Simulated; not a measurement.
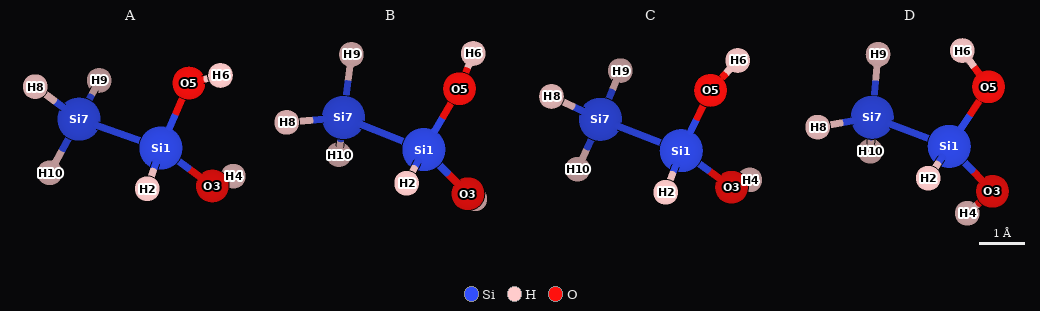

4 geometries from one relaxation of Si$_{2}$H$_{6}$O$_{2}$, in shuffled order. The picture is a ball-and-stick view, seen at a tilt.

The run prepares the start of a later molecular dynamics calculation, from a guessed geometry.

These are results of RHF/6-31G, not measurements. Set-up: no spin polarisation; force threshold 0.02 eV/Å; at most 40 steps.

Q: Put them in the order of the run, from the start to the converged end.

A: D, B, C, A. They are steps 0, 5, 11, 24, at +1.221 eV, +0.173 eV, +0.105 eV relative to the last. The energy falls by 1.221 eV in 22 accepted moves (24 points after the start). The largest force component goes from 3.6 to 0.007 eV/Å. The line search rejected the trial steps at points 12, 13 of the run, counted from 0. H4 moves most after the best rigid fit: 1.34 Å. Largest moves by element: H 1.34 Å, O 0.46 Å, Si 0.33 Å. Among the contacts that change: Si1–Si7 2.218 → 2.355 Å, O3–H4 1.010 → 0.945 Å, O5–H6 1.010 → 0.946 Å, Si7–H10 1.460 → 1.493 Å. Among the angles between lasting bonds that change: Si1–O3–H4 109.5° → 131.6°, Si1–O5–H6 109.5° → 131.0°, H2–Si1–O3 109.4° → 103.3°. Among other motions, groups turn about Si1–O5 by about 150°, Si1–O3 by about 90°, Si1–Si7 by about 50°.

Limits of the set-up: the basis has no polarisation functions, which atoms past neon need; Hartree-Fock leaves out electron correlation.

Run time: the run behind this (10 atoms in its input) took 32 s (wall time) on one thread of Arm Neoverse V1, with a peak memory of 0.1 GiB. The command was `dft run input.yaml --threads 1 --pin off --max-ram 2048MiB --backend cpu --events-out ev --progress --plain --runs-dir out`. The host was shared, so the time is rough. The program was a development build.
